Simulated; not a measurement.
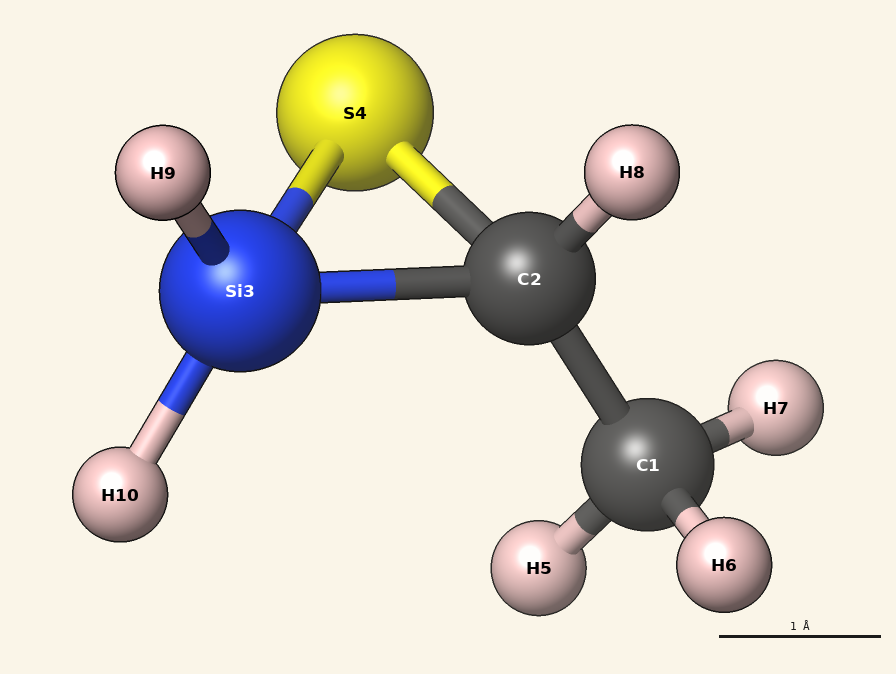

Computed geometry: PBE-D4/def2-SVP optimisation. No frequency run is at hand to confirm it as a minimum.

Give these bond angles: C1–C2–Si3, C1–C2–S4, C1–C2–H8, C2–C1–H5, C2–C1–H6, C2–C1–H7, C2–Si3–S4, C2–S4–Si3, Si3–C2–S4, S4–C2–H8, S4–Si3–H9, S4–Si3–H10.

```csv
angle,degrees
C1–C2–Si3,123.2
C1–C2–S4,116.1
C1–C2–H8,114.0
C2–C1–H5,111.7
C2–C1–H6,110.3
C2–C1–H7,111.3
C2–Si3–S4,56.4
C2–S4–Si3,55.1
Si3–C2–S4,68.5
S4–C2–H8,110.2
S4–Si3–H9,118.8
S4–Si3–H10,118.5
```

Timing: the run behind this (10 atoms in its input) took 10 s of wall time on 2 threads of Arm Neoverse V1. The host was shared with other jobs. The program was a development build.
